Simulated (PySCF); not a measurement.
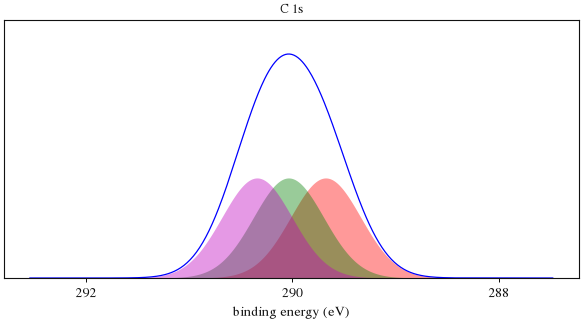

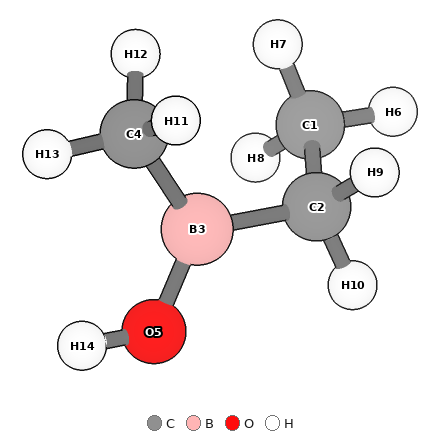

Simulated XPS of C₃H₉BO, SMILES CCB(C)O. Vertical core-electron binding energies by ΔSCF (SCAN, pcX-2 on the ionised atom, pcseg-1 elsewhere, spin-free X2C; PySCF, at a GFN2-xTB geometry (no frequency check)), gas phase, against the vacuum level. One atom of each kind was ionised; within a panel, areas follow the number of like atoms, Gaussians of 0.8 eV full width. Only the regions named are shown. Lines closer than the width merge in the curve.

> Assign the components.

| level | atoms | binding energy (eV) |
| --- | --- | --- |
| C 1s | C1 | 290.3 |
| C 1s | C4 | 290.0 |
| C 1s | C2 | 289.7 |

> How large is the chemical shift across the C 1s region?

0.7 eV, from C2 at 289.7 eV to C1 at 290.3 eV.

Note: one conformer of a flexible molecule; the tight-binding geometry is rougher than a DFT one and adds to the error.

The PySCF run behind this (14 atoms in its input) took 63 s on one thread of AMD EPYC, with a peak memory of 0.58 GiB. The host was shared with other jobs, which can slow a run.
